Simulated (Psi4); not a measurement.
# C2HN (SMILES [CH]C#N) at UM05-2X-D3(0)/Sadlej-LPol-ds

Aim: the energy change on altering one bond length of C2HN at UM05-2X-D3(0)/Sadlej-LPol-ds, from 2 runs. The job is set up through a QCSchema input.

Program for the calculation: Psi4 1.11.

8 further runs of the same task are left out: 5 that didn't finish, 3 set aside as unsound or not needed.

## Step 1: The structure to begin with

C2HN has 4 atoms, charge 0, and is taken as a triplet. SMILES: `[CH]C#N`. Geometry: relaxed at GFN2-xTB.

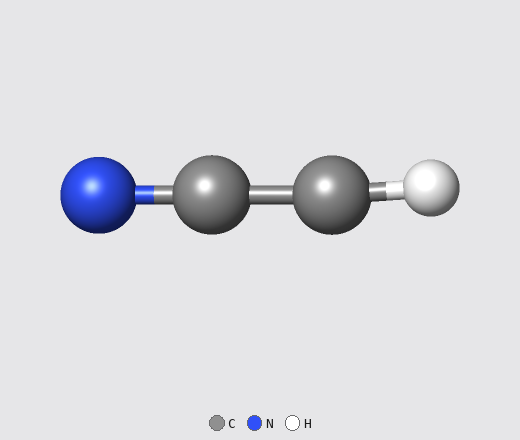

Viewed from a chosen angle; carbon grey, nitrogen blue, hydrogen white.

## Step 2: The energy at UM05-2X-D3(0)/Sadlej-LPol-ds

Input file input.json:

```json
{
 "schema_name": "qcschema_input",
 "schema_version": 1,
 "molecule": {
  "schema_name": "qcschema_molecule",
  "schema_version": 2,
  "symbols": ["C", "C", "N", "H"],
  "geometry": [1.05357901, -0.68164311, 0.21395479, -0.96859802, 0.56264706, -0.15680947, -2.87884657, 1.7277577, -0.49905777, 2.79386559, -1.60874275, 0.44191245],
  "molecular_charge": 0,
  "molecular_multiplicity": 3
 },
 "driver": "energy",
 "model": {
  "method": "m05-2x-d3",
  "basis": "Sadlej-LPol-ds"
 },
 "keywords": {
  "reference": "uks",
  "scf_type": "pk"
 }
}
```

On the command line:

```console
$ psi4 --qcschema input.json -n 1 --memory 1600MB
```

stdout:

```text
[...]
  Running in c1 symmetry.
[...]
  Nuclear repulsion =   47.979472193135081
[...]
  Multiplicity = 3
[...]
  Nalpha       = 11
  Nbeta        = 9
[...]
    Number of basis functions: 121
[...]
   @UKS iter   1:  -131.35604871516878   -7.42028e-01   3.50151e-03 ADIIS/DIIS
[...]
   @UKS iter  10:  -131.44969589724329   -1.12241e-07   3.05877e-07 DIIS
[...]
   @S^2 Observed:                2.072256256E+00
[...]
    Orbital Energies [Eh]
    ---------------------
    Alpha Occupied:
       1A    -14.834783     2A    -10.653105     3A    -10.627879
       4A     -1.063723     5A     -0.898091     6A     -0.672547
       7A     -0.500446     8A     -0.500144     9A     -0.499283
      10A     -0.344389    11A     -0.344130
    Alpha Virtual:
      12A      0.012615    13A      0.041224    14A      0.047325
      15A      0.047432    16A      0.071423    17A      0.077984
      18A      0.077989    19A      0.096985    20A      0.105179
      21A      0.107029    22A      0.111227    23A      0.130389
      24A      0.151567    25A      0.151986    26A      0.158228
[...]
  @UKS Final Energy:  -131.44969589724329
   => Energetics <=
    Nuclear Repulsion Energy =             47.9794721931350807
    One-Electron Energy =                -271.0596499940064064
    Two-Electron Energy =                  99.9741933559696179
    DFT Exchange-Correlation Energy =      -8.3436863832595840
    Empirical Dispersion Energy =          -0.0000250690820135
    VV10 Nonlocal Energy =                  0.0000000000000000
    Total Energy =                       -131.4496958972432878
[...]
 Multipole Moments:
 ------------------------------------------------------------------------------------
     Multipole            Electronic (a.u.)      Nuclear  (a.u.)        Total (a.u.)
 ------------------------------------------------------------------------------------
 L = 1.  Multiply by 2.5417464519 to convert [e a0] to [Debye]
 Dipole X            :         -0.7148334            1.8528567            1.1380233
 Dipole Y            :          0.4034082           -1.0687883           -0.6653801
 Dipole Z            :         -0.1081160            0.2942478            0.1861318
 Magnitude           :                                                    1.3313425
[...]
```

The result, in JSON:

```text
{
 "driver": "energy",
 "model": {
  "method": "m05-2x-d3",
  "basis": "Sadlej-LPol-ds"
 },
 "success": true,
 "return_result": -131.4496958972433,
 "properties": {
  "calcinfo_nbasis": 121,
  "calcinfo_nmo": 121,
  "calcinfo_nalpha": 11,
  "calcinfo_nbeta": 9,
  "calcinfo_natom": 4,
  "nuclear_repulsion_energy": 47.97947219313508,
  "return_energy": -131.4496958972433,
  "scf_one_electron_energy": -271.0596499940064,
  "scf_two_electron_energy": 99.97419335596962,
  "scf_xc_energy": -8.343686383259584,
  "scf_dispersion_correction_energy": -2.5069082013475113e-05,
  "scf_dipole_moment": [1.1380232984342644, -0.6653801222434121, 0.18613176177523882],
  "scf_total_energy": -131.4496958972433,
  "scf_iterations": 10
 }
}
```

It took 77 s on 1 thread of Intel Xeon Platinum 8259CL at 2.50GHz (Skylake/Cascade Lake), shared host; peak memory 0.78 GiB.

## Step 3: The distorted shape, same level

Input file input.json:

```json
{
  "schema_name": "qcschema_input",
  "schema_version": 1,
  "molecule": {
    "schema_name": "qcschema_molecule",
    "schema_version": 2,
    "symbols": ["C", "C", "N", "H"],
    "geometry": [-0.68671703, 0.2454622, -0.01400476, -2.70889405, 1.48975236, -0.38476903, -4.6191426, 2.654863, -0.72701732, 2.79386559, -1.60874275, 0.44191245],
    "molecular_charge": 0,
    "molecular_multiplicity": 3
  },
  "driver": "energy",
  "model": {
    "method": "m05-2x-d3",
    "basis": "Sadlej-LPol-ds"
  },
  "keywords": {
    "reference": "uks",
    "scf_type": "pk"
  }
}
```

On the command line:

```console
$ psi4 --qcschema input.json -n 1 --memory 1600MB
```

stdout:

```text
[...]
  Running in c1 symmetry.
[...]
  Nuclear repulsion =   45.799990801082025
[...]
  Multiplicity = 3
[...]
  Nalpha       = 11
  Nbeta        = 9
[...]
    Number of basis functions: 121
[...]
   @UKS iter   1:  -131.05330516743354   -6.46768e-01   4.34897e-03 DIIS/ADIIS
[...]
   @UKS iter  14:  -131.27426712568726   -1.11836e-07   4.84801e-07 DIIS
[...]
   @S^2 Observed:                2.499733509E+00
[...]
    Orbital Energies [Eh]
    ---------------------
    Alpha Occupied:
       1A    -14.828094     2A    -10.685751     3A    -10.624834
       4A     -1.057511     5A     -0.891556     6A     -0.528195
       7A     -0.496530     8A     -0.496485     9A     -0.485227
      10A     -0.342398    11A     -0.342380
    Alpha Virtual:
      12A     -0.138944    13A      0.040353    14A      0.053603
      15A      0.053768    16A      0.061007    17A      0.083668
      18A      0.083724    19A      0.101439    20A      0.109098
      21A      0.110501    22A      0.110607    23A      0.147207
      24A      0.160985    25A      0.161041    26A      0.170174
[...]
  @UKS Final Energy:  -131.27426712568726
   => Energetics <=
    Nuclear Repulsion Energy =             45.7999908010820249
    One-Electron Energy =                -266.7987749552521564
    Two-Electron Energy =                  97.9944989080616864
    DFT Exchange-Correlation Energy =      -8.2699305211329737
    Empirical Dispersion Energy =          -0.0000513584458645
    VV10 Nonlocal Energy =                  0.0000000000000000
    Total Energy =                       -131.2742671256872597
[...]
 Multipole Moments:
 ------------------------------------------------------------------------------------
     Multipole            Electronic (a.u.)      Nuclear  (a.u.)        Total (a.u.)
 ------------------------------------------------------------------------------------
 L = 1.  Multiply by 2.5417464519 to convert [e a0] to [Debye]
 Dipole X            :         -1.2295078            2.6939610            1.4644533
 Dipole Y            :          0.6691481           -1.5168685           -0.8477204
 Dipole Z            :         -0.1701697            0.4044231            0.2342534
 Magnitude           :                                                    1.7082529
[...]
```

The result, in JSON:

```text
{
 "driver": "energy",
 "model": {
  "method": "m05-2x-d3",
  "basis": "Sadlej-LPol-ds"
 },
 "success": true,
 "return_result": -131.27426712568726,
 "properties": {
  "calcinfo_nbasis": 121,
  "calcinfo_nmo": 121,
  "calcinfo_nalpha": 11,
  "calcinfo_nbeta": 9,
  "calcinfo_natom": 4,
  "nuclear_repulsion_energy": 45.799990801082025,
  "return_energy": -131.27426712568726,
  "scf_one_electron_energy": -266.79877495525216,
  "scf_two_electron_energy": 97.99449890806169,
  "scf_xc_energy": -8.269930521132974,
  "scf_dispersion_correction_energy": -5.1358445864520196e-05,
  "scf_dipole_moment": [1.464453267569733, -0.8477204274388123, 0.2342534347143388],
  "scf_total_energy": -131.27426712568726,
  "scf_iterations": 14
 }
}
```

Run time: 86 s. Hardware: 1 thread of Intel Xeon Platinum 8259CL at 2.50GHz (Skylake/Cascade Lake), shared host; peak memory 0.8 GiB.

## Step 4: Results

Level: UM05-2X-D3(0)/Sadlej-LPol-ds.

```
                                                         quantity          value
                                        first shape: total energy  -131.44970 Eh
                                       first shape: dipole moment         3.38 D
                  first shape: HOMO energy (highest over α and β)       -9.36 eV
                   first shape: LUMO energy (lowest over α and β)       -2.52 eV
                                   first shape: dispersion energy   -0.07 kJ/mol
                                                first shape: ⟨S²⟩          2.072
                                    distorted shape: total energy  -131.27427 Eh
                                   distorted shape: dipole moment         4.34 D
              distorted shape: HOMO energy (highest over α and β)       -9.32 eV
               distorted shape: LUMO energy (lowest over α and β)       -3.80 eV
                               distorted shape: dispersion energy   -0.13 kJ/mol
                                            distorted shape: ⟨S²⟩          2.500
energy change with the C1–H4 bond stretched from 1.050 to 2.101 Å       4.774 eV
```

What this shows: With the C1–H4 bond stretched from 1.050 to 2.101 Å the energy rises by 4.77 eV (110 kcal/mol). The first shape isn't relaxed at this level, so the change isn't measured from a minimum. ⟨S²⟩ (distorted shape) is 2.50 where a pure triplet has 2.00: the reference is spin-contaminated.
